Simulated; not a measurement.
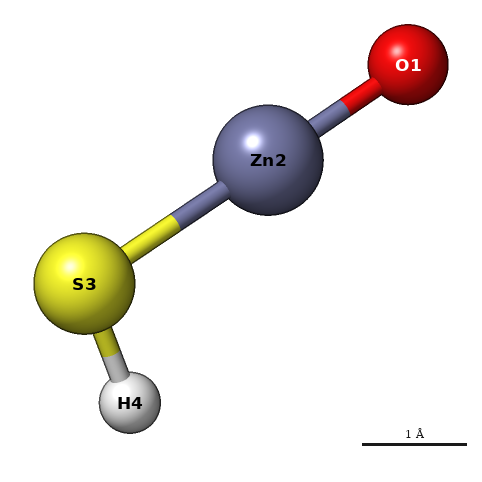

The view is orthographic, and the bar gives the scale. The species has charge −1 and is a spin singlet. Computed geometry: PBE0-D4/def2-TZVPD optimisation. No frequency run is at hand to confirm it as a minimum.

Give an XYZ file in the frame of the picture: x to the right, y up, z towards the viewer, origin at the mean of the atomic positions.

```xyz
4
HOSZn
O    1.79   1.57  -0.56
Zn   0.44   0.65  -0.07
S   -1.33  -0.54   0.59
H   -0.90  -1.69   0.04
```

Time and hardware: the PBE0-D4/def2-TZVPD relaxation behind this (4 atoms in its input) took 22 s of wall time on 2 threads of Arm Neoverse V1. The host was shared, so the time is rough. The program was a development build.
